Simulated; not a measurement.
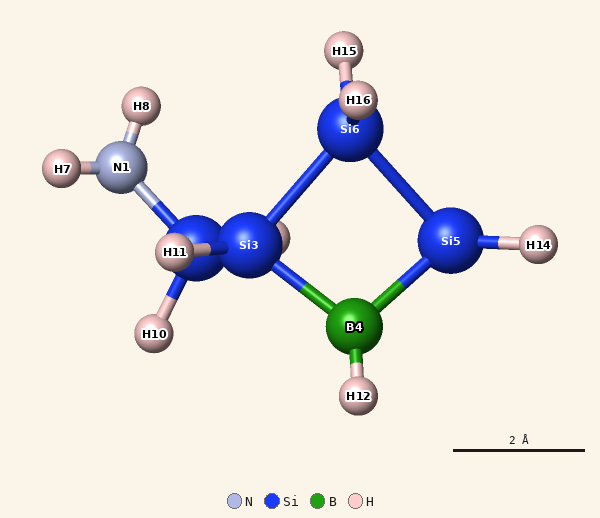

*The input geometry (ball-and-stick view, seen at a tilt; atoms are numbered from 1 in the order of the input).*

# BSi$_{4}$NH$_{10}$: nudged elastic band

BSi$_{4}$NH$_{10}$, SMILES N[SiH2][SiH]1B[SiH2][SiH2]1, computed with RHF/6-31G*.

It belongs to a series of runs on one base structure; here: band between the two ends. Figures and captions count atoms from 1; the log counts them from 0 in places.

**Input file**
```yaml
crystal:
  periodic: [false, false, false]
  atoms:
    - { symbol: "N", position_ang: [-2.128123, -2.26782, -0.679244] }
    - { symbol: Si, position_ang: [-0.482091, -1.76066, -0.844497] }
    - { symbol: Si, position_ang: [0.339258, -0.442324, 0.95025] }
    - { symbol: B, position_ang: [2.157157, 0.428404, 0.549342] }
    - { symbol: Si, position_ang: [1.453352, 2.130399, -0.367311] }
    - { symbol: Si, position_ang: [-0.540676, 1.76684, 0.861613] }
    - { symbol: H, position_ang: [-2.383324, -2.936918, 0.01653] }
    - { symbol: H, position_ang: [-2.86941, -1.618084, -0.8376] }
    - { symbol: H, position_ang: [-0.379747, -0.975671, -2.091141] }
    - { symbol: H, position_ang: [0.357843, -2.971312, -0.956432] }
    - { symbol: H, position_ang: [0.198316, -1.206063, 2.21565] }
    - { symbol: H, position_ang: [3.24803, 0.134349, 0.91314] }
    - { symbol: H, position_ang: [1.202868, 1.841342, -1.800656] }
    - { symbol: H, position_ang: [2.194006, 3.406152, -0.264233] }
    - { symbol: H, position_ang: [-1.846873, 1.995052, 0.205484] }
    - { symbol: H, position_ang: [-0.543487, 2.453714, 2.173305] }
basis:
  gaussian: { orbitals: "6-31G*" }
hamiltonian:
  xc: hf
neb:
  order_check: false
  images: 5
  f_tol: 0.03
  max_iterations: 60
  initial_path: idpp
  final_atoms:
    - { symbol: "N", position_ang: [-2.17696492, -2.07972154, -0.57448161] }
    - { symbol: Si, position_ang: [-0.50393406, -1.72582127, -0.84276767] }
    - { symbol: Si, position_ang: [0.31998291, -0.43070157, 0.95290743] }
    - { symbol: B, position_ang: [2.1482048, 0.40926669, 0.52262714] }
    - { symbol: Si, position_ang: [1.45450435, 2.13915531, -0.35146024] }
    - { symbol: Si, position_ang: [-0.52691207, 1.78928088, 0.90320321] }
    - { symbol: H, position_ang: [-2.48350923, -2.44706896, 0.30163112] }
    - { symbol: H, position_ang: [-2.7333656, -2.43838362, -1.32264341] }
    - { symbol: H, position_ang: [-0.40701013, -0.9748415, -2.11099317] }
    - { symbol: H, position_ang: [0.36236806, -2.92239179, -0.99440614] }
    - { symbol: H, position_ang: [0.19282851, -1.21441349, 2.20759069] }
    - { symbol: H, position_ang: [3.2417632, 0.08702323, 0.85545571] }
    - { symbol: H, position_ang: [1.18320731, 1.88197659, -1.78696896] }
    - { symbol: H, position_ang: [2.22125407, 3.39859312, -0.2329038] }
    - { symbol: H, position_ang: [-1.84175804, 2.05923788, 0.28753982] }
    - { symbol: H, position_ang: [-0.47356017, 2.44621003, 2.22986987] }
```

Command:
```bash
dft run input.yaml --threads 2 --pin off --max-ram 3072MiB --backend cpu --events-out ev --progress --plain --runs-dir out
```

**What the program printed**
```
Engine: dft, aarch64-unknown-linux-gnu
Functional definition: HF
  exchange = exact_x
  correlation = 0
1362 factors; integrals over basis functions are off by at most 6.8e-4 eV
mean field evaluation 1: about -33754.2626 eV, gradient 3.3e1 eV
mean field evaluation 2: about -33754.3660 eV, gradient 3.3e1 eV
mean field evaluation 4: about -33757.8953 eV, gradient 4.2e0 eV
mean field evaluation 8: about -33757.9878 eV, gradient 2.0e-1 eV
mean field -33757.98830002 eV, -1240.5831880395 hartree, gradient 1.2e-5 eV, S^2 0.000000; 0 other end points of the search recorded, 0 dependent functions left out
the calculation of the forces begins
reference -33757.98830002 eV, -1240.5831880395 hartree; 39, 39 occupied and 87, 87 virtual orbitals, 1362 factors
1362 factors; integrals over basis functions are off by at most 6.7e-4 eV
mean field evaluation 16: about -33757.9149 eV, gradient 4.1e0 eV
mean field -33758.00539742 eV, -1240.5838163574 hartree, gradient 2.5e-5 eV, S^2 0.000000; 0 other end points of the search recorded, 0 dependent functions left out
[... from here on the field's lines of each further geometry are left out, up to the last ...]
NEB iter   1: max|band force component| = 4.335e-1 eV/Å  barrier→ = 0.0247 eV  barrier← = 0.0418 eV  CI = image 3  Δτ_max = 0.0931 Å  (252 SCF iters)
NEB iter   2: max|band force component| = 2.411e-1 eV/Å  barrier→ = 0.0205 eV  barrier← = 0.0376 eV  CI = image 3  Δτ_max = 0.0572 Å  (175 SCF iters)
NEB iter   3: max|band force component| = 1.474e-1 eV/Å  barrier→ = 0.0115 eV  barrier← = 0.0286 eV  CI = image 3  Δτ_max = 0.0125 Å  (171 SCF iters)
NEB iter   4: max|band force component| = 1.036e-1 eV/Å  barrier→ = 0.0099 eV  barrier← = 0.0270 eV  CI = image 3  Δτ_max = 0.0468 Å  (145 SCF iters)
NEB iter   5: max|band force component| = 6.697e-2 eV/Å  barrier→ = 0.0084 eV  barrier← = 0.0255 eV  CI = image 3  Δτ_max = 0.0085 Å  (173 SCF iters)
NEB iter   6: max|band force component| = 3.327e-2 eV/Å  barrier→ = 0.0082 eV  barrier← = 0.0253 eV  CI = image 3  Δτ_max = 0.0257 Å  (140 SCF iters)
the calculation of the forces begins
reference -33758.00234242 eV, -1240.5837040882 hartree; 39, 39 occupied and 87, 87 virtual orbitals, 1362 factors
1362 factors; integrals over basis functions are off by at most 6.7e-4 eV
mean field -33757.98027643 eV, -1240.5828931780 hartree, gradient 2.5e-5 eV, S^2 0.000000; 1 other end points of the search recorded, 0 dependent functions left out
the calculation of the forces begins
reference -33757.98027643 eV, -1240.5828931780 hartree; 39, 39 occupied and 87, 87 virtual orbitals, 1362 factors
NEB iter   7: max|band force component| = 1.545e-2 eV/Å  barrier→ = 0.0080 eV  barrier← = 0.0251 eV  CI = image 3  Δτ_max = 0.0000 Å  (330 SCF iters)
```

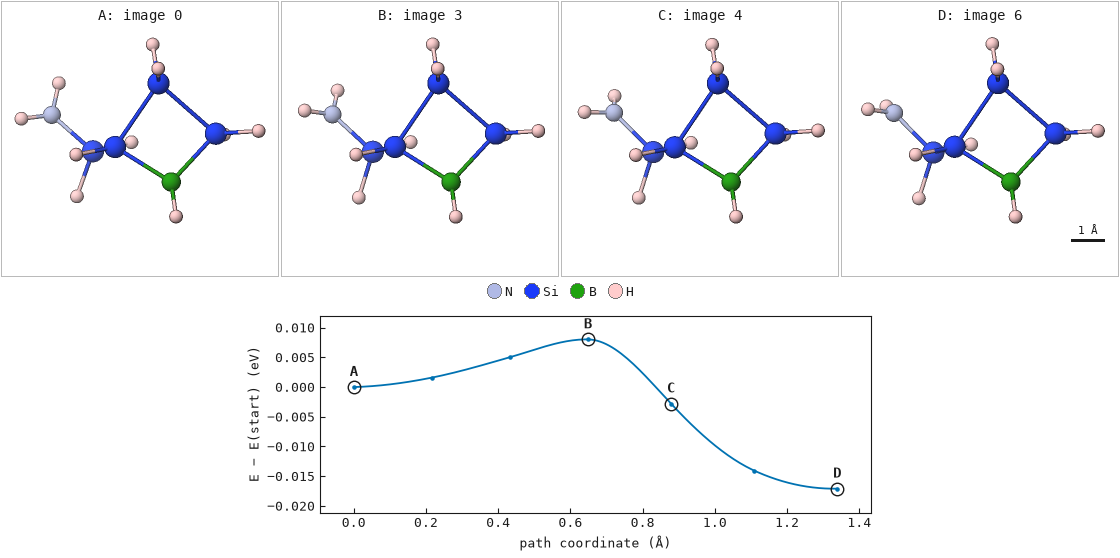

*Images of the last band (counted from 0; ball-and-stick, seen at a tilt) above the energy along the path; the line is a cubic interpolation that uses the forces.*

The highest image is number 3, 0.008 eV above the start and 0.025 eV above the end (the climbing image); the end lies 0.017 eV below the start. The path is 1.34 Å long. The band converged in 7 iterations.

```
Total energy: -33757.98027643 eV, -1240.5828931780 hartree
Atom 0 at    -2.145202    -2.203062    -0.627346 Å, force     0.009630     0.005919    -0.014210 eV/Å
Atom 1 at    -0.497556    -1.750365    -0.851318 Å, force    -0.007153    -0.002026     0.008650 eV/Å
Atom 2 at     0.351682    -0.463440     0.947044 Å, force     0.003983     0.003129     0.001665 eV/Å
Atom 3 at     2.169892     0.400097     0.526532 Å, force     0.005377    -0.003885     0.001949 eV/Å
Atom 4 at     1.461821     2.131615    -0.330999 Å, force    -0.005937    -0.000124    -0.001220 eV/Å
Atom 5 at    -0.515836     1.750442     0.920201 Å, force    -0.001852    -0.003247    -0.002060 eV/Å
Atom 6 at    -2.499959    -2.645179     0.191850 Å, force     0.000444     0.002519    -0.000632 eV/Å
Atom 7 at    -2.866938    -1.883210    -1.234779 Å, force    -0.004871    -0.006374     0.006052 eV/Å
Atom 8 at    -0.449048    -0.957197    -2.096405 Å, force    -0.002091     0.000174    -0.003128 eV/Å
Atom 9 at     0.382735    -2.928684    -1.025006 Å, force    -0.000812     0.002715    -0.000378 eV/Å
Atom 10 at     0.233654    -1.251573     2.200219 Å, force     0.000099     0.001620     0.001437 eV/Å
Atom 11 at     3.266458     0.085322     0.854948 Å, force     0.001473     0.000414    -0.000290 eV/Å
Atom 12 at     1.187569     1.884477    -1.768005 Å, force     0.001072    -0.000768     0.000077 eV/Å
Atom 13 at     2.215137     3.398196    -0.205326 Å, force     0.001332    -0.001082     0.001203 eV/Å
Atom 14 at    -1.830258     2.006287     0.293652 Å, force    -0.000370     0.000164     0.000578 eV/Å
Atom 15 at    -0.487052     2.403675     2.248936 Å, force    -0.000324     0.000852     0.000306 eV/Å
Dipole moment:    -0.216994    -0.119779     0.029529 e Å
this run last wrote the band of iteration 7 to [file]
```

**The last band as extended XYZ (Å, eV, eV/Å)**
```
16
Properties=species:S:1:pos:R:3:forces:R:3 image=0 energy=-33757.98830
N    -2.1281   -2.2678   -0.6792    0.0062  -0.0005   0.0015
Si   -0.4821   -1.7607   -0.8445   -0.0003   0.0013  -0.0001
Si    0.3393   -0.4423    0.9503    0.0010  -0.0004   0.0023
B     2.1572    0.4284    0.5493   -0.0074   0.0015   0.0000
Si    1.4534    2.1304   -0.3673    0.0012  -0.0003  -0.0037
Si   -0.5407    1.7668    0.8616    0.0007   0.0017   0.0001
H    -2.3833   -2.9369    0.0165    0.0000   0.0027  -0.0041
H    -2.8694   -1.6181   -0.8376   -0.0057  -0.0021   0.0026
H    -0.3797   -0.9757   -2.0911    0.0006  -0.0005  -0.0009
H     0.3578   -2.9713   -0.9564   -0.0013  -0.0003   0.0010
H     0.1983   -1.2061    2.2157   -0.0007  -0.0004  -0.0002
H     3.2480    0.1343    0.9131    0.0065  -0.0023   0.0016
H     1.2029    1.8413   -1.8007   -0.0008   0.0008  -0.0007
H     2.1940    3.4062   -0.2642    0.0013   0.0014   0.0011
H    -1.8469    1.9951    0.2055   -0.0004  -0.0010   0.0004
H    -0.5435    2.4537    2.1733   -0.0008  -0.0017  -0.0009
16
Properties=species:S:1:pos:R:3:forces:R:3 image=1 energy=-33757.98671
N    -2.1289   -2.2702   -0.6786    0.0027   0.0038  -0.0041
Si   -0.4828   -1.7662   -0.8473   -0.0006  -0.0028   0.0008
Si    0.3421   -0.4499    0.9465    0.0010   0.0027   0.0016
B     2.1593    0.4202    0.5387    0.0011  -0.0015   0.0004
Si    1.4524    2.1343   -0.3533   -0.0029   0.0016   0.0005
Si   -0.5351    1.7606    0.8837   -0.0001  -0.0017  -0.0013
H    -2.4206   -2.8339    0.0917    0.0023  -0.0062  -0.0031
H    -2.8663   -1.6712   -0.9843   -0.0017   0.0052   0.0078
H    -0.4009   -0.9819   -2.0959    0.0007  -0.0001  -0.0009
H     0.3768   -2.9628   -0.9680   -0.0023  -0.0002   0.0005
H     0.2114   -1.2212    2.2087   -0.0013  -0.0001  -0.0002
H     3.2532    0.1180    0.8872    0.0002   0.0001   0.0000
H     1.1918    1.8635   -1.7885    0.0012  -0.0009  -0.0003
H     2.1969    3.4070   -0.2395    0.0003  -0.0001  -0.0002
H    -1.8451    1.9993    0.2395    0.0000  -0.0005  -0.0008
H    -0.5272    2.4317    2.2035   -0.0006   0.0007  -0.0006
16
Properties=species:S:1:pos:R:3:forces:R:3 image=2 energy=-33757.98328
N    -2.1326   -2.2601   -0.6633    0.0034   0.0059  -0.0120
Si   -0.4879   -1.7638   -0.8504   -0.0009  -0.0071   0.0017
Si    0.3458   -0.4573    0.9449   -0.0003   0.0036   0.0025
B     2.1633    0.4105    0.5313    0.0011  -0.0027   0.0004
Si    1.4550    2.1341   -0.3410   -0.0045   0.0025   0.0001
Si   -0.5271    1.7549    0.9033    0.0005  -0.0021  -0.0017
H    -2.4598   -2.7256    0.1559    0.0018  -0.0075  -0.0010
H    -2.8651   -1.7579   -1.1172    0.0014   0.0085   0.0138
H    -0.4280   -0.9753   -2.0977   -0.0004  -0.0006  -0.0017
H     0.3900   -2.9455   -0.9939   -0.0003  -0.0001   0.0004
H     0.2231   -1.2365    2.2032   -0.0022   0.0003  -0.0006
H     3.2588    0.1016    0.8690   -0.0003   0.0000  -0.0003
H     1.1865    1.8766   -1.7773    0.0012  -0.0012  -0.0004
H     2.2035    3.4039   -0.2203    0.0005  -0.0002  -0.0001
H    -1.8398    2.0030    0.2689   -0.0001  -0.0004  -0.0006
H    -0.5085    2.4148    2.2288   -0.0009   0.0009  -0.0005
16
Properties=species:S:1:pos:R:3:forces:R:3 image=3 energy=-33757.98028
N    -2.1452   -2.2031   -0.6273    0.0096   0.0059  -0.0142
Si   -0.4976   -1.7504   -0.8513   -0.0072  -0.0020   0.0086
Si    0.3517   -0.4634    0.9470    0.0040   0.0031   0.0017
B     2.1699    0.4001    0.5265    0.0054  -0.0039   0.0019
Si    1.4618    2.1316   -0.3310   -0.0059  -0.0001  -0.0012
Si   -0.5158    1.7504    0.9202   -0.0019  -0.0032  -0.0021
H    -2.5000   -2.6452    0.1918    0.0004   0.0025  -0.0006
H    -2.8669   -1.8832   -1.2348   -0.0049  -0.0064   0.0061
H    -0.4490   -0.9572   -2.0964   -0.0021   0.0002  -0.0031
H     0.3827   -2.9287   -1.0250   -0.0008   0.0027  -0.0004
H     0.2337   -1.2516    2.2002    0.0001   0.0016   0.0014
H     3.2665    0.0853    0.8549    0.0015   0.0004  -0.0003
H     1.1876    1.8845   -1.7680    0.0011  -0.0008   0.0001
H     2.2151    3.3982   -0.2053    0.0013  -0.0011   0.0012
H    -1.8303    2.0063    0.2937   -0.0004   0.0002   0.0006
H    -0.4871    2.4037    2.2489   -0.0003   0.0009   0.0003
16
Properties=species:S:1:pos:R:3:forces:R:3 image=4 energy=-33757.99107
N    -2.1824   -2.0791   -0.5791   -0.0026   0.0425   0.0017
Si   -0.5163   -1.7207   -0.8520   -0.0111   0.0043   0.0064
Si    0.3575   -0.4666    0.9514    0.0012   0.0005   0.0056
B     2.1778    0.3894    0.5250    0.0044   0.0006   0.0006
Si    1.4712    2.1273   -0.3222   -0.0043   0.0017  -0.0013
Si   -0.5047    1.7485    0.9334    0.0028  -0.0035   0.0019
H    -2.5032   -2.6359    0.1829    0.0000   0.0016   0.0040
H    -2.8512   -2.0299   -1.3166    0.0091  -0.0540  -0.0176
H    -0.4590   -0.9276   -2.0967   -0.0009   0.0068  -0.0006
H     0.3337   -2.9204   -1.0530   -0.0116   0.0016  -0.0046
H     0.2396   -1.2656    2.1974    0.0024  -0.0006   0.0014
H     3.2746    0.0704    0.8486    0.0024  -0.0004  -0.0011
H     1.1940    1.8891   -1.7601    0.0024  -0.0009   0.0000
H     2.2309    3.3897   -0.1915    0.0022  -0.0010   0.0011
H    -1.8193    2.0118    0.3123    0.0016  -0.0017   0.0017
H    -0.4661    2.3969    2.2644    0.0021   0.0026   0.0006
16
Properties=species:S:1:pos:R:3:forces:R:3 image=5 energy=-33758.00234
N    -2.2083   -2.0320   -0.5913    0.0027   0.0084  -0.0088
Si   -0.5335   -1.6965   -0.8693   -0.0044   0.0016   0.0016
Si    0.3447   -0.4689    0.9483    0.0011   0.0005   0.0043
B     2.1722    0.3730    0.5198    0.0000  -0.0015   0.0008
Si    1.4787    2.1250   -0.3092   -0.0030   0.0006  -0.0018
Si   -0.4950    1.7545    0.9526    0.0005  -0.0004   0.0013
H    -2.5063   -2.5441    0.2120    0.0007   0.0113   0.0073
H    -2.8143   -2.1998   -1.3669    0.0014  -0.0244  -0.0026
H    -0.4602   -0.8978   -2.1095    0.0018   0.0033  -0.0013
H     0.3077   -2.9013   -1.0827   -0.0018   0.0014  -0.0026
H     0.2272   -1.2815    2.1853   -0.0023  -0.0010  -0.0012
H     3.2667    0.0411    0.8382   -0.0010  -0.0014  -0.0017
H     1.1961    1.9031   -1.7484    0.0001   0.0003   0.0005
H     2.2516    3.3781   -0.1676    0.0015  -0.0010   0.0008
H    -1.8108    2.0351    0.3434    0.0008   0.0008   0.0023
H    -0.4394    2.3893    2.2896    0.0018   0.0014   0.0011
16
Properties=species:S:1:pos:R:3:forces:R:3 image=6 energy=-33758.00540
N    -2.2015   -2.0434   -0.6099    0.0053   0.0073  -0.0054
Si   -0.5261   -1.7012   -0.8784   -0.0021  -0.0005   0.0049
Si    0.3199   -0.4551    0.9415    0.0027  -0.0021   0.0030
B     2.1548    0.3750    0.5211    0.0110  -0.0010   0.0039
Si    1.4754    2.1311   -0.3109   -0.0016   0.0021  -0.0051
Si   -0.5037    1.7742    0.9453   -0.0001   0.0034   0.0017
H    -2.5078   -2.4270    0.2594   -0.0025  -0.0030   0.0014
H    -2.7652   -2.3795   -1.3631   -0.0033  -0.0016   0.0016
H    -0.4271   -0.9232   -2.1301    0.0000  -0.0001  -0.0007
H     0.3268   -2.9031   -1.0608    0.0024  -0.0001  -0.0012
H     0.1903   -1.2652    2.1791    0.0004  -0.0004  -0.0013
H     3.2465    0.0340    0.8413   -0.0135   0.0026  -0.0038
H     1.1947    1.9089   -1.7505    0.0022   0.0007   0.0026
H     2.2560    3.3795   -0.1682   -0.0016  -0.0040  -0.0004
H    -1.8185    2.0716    0.3423    0.0023  -0.0016   0.0004
H    -0.4372    2.4008    2.2860   -0.0015  -0.0017  -0.0015
```

**Results in brief**

```csv
quantity,value
outcome,converged
"highest image above the start",0.008 eV
"highest image above the end",0.025 eV
hardware,"2 threads of Arm Neoverse V1, 24 GiB of memory available, shared host"
wall time,2.2 min (CPU time 4.3 min)
peak memory,0.33 GiB
```

**Notes**

Whether the highest image is a saddle point, and of what order, was not checked.
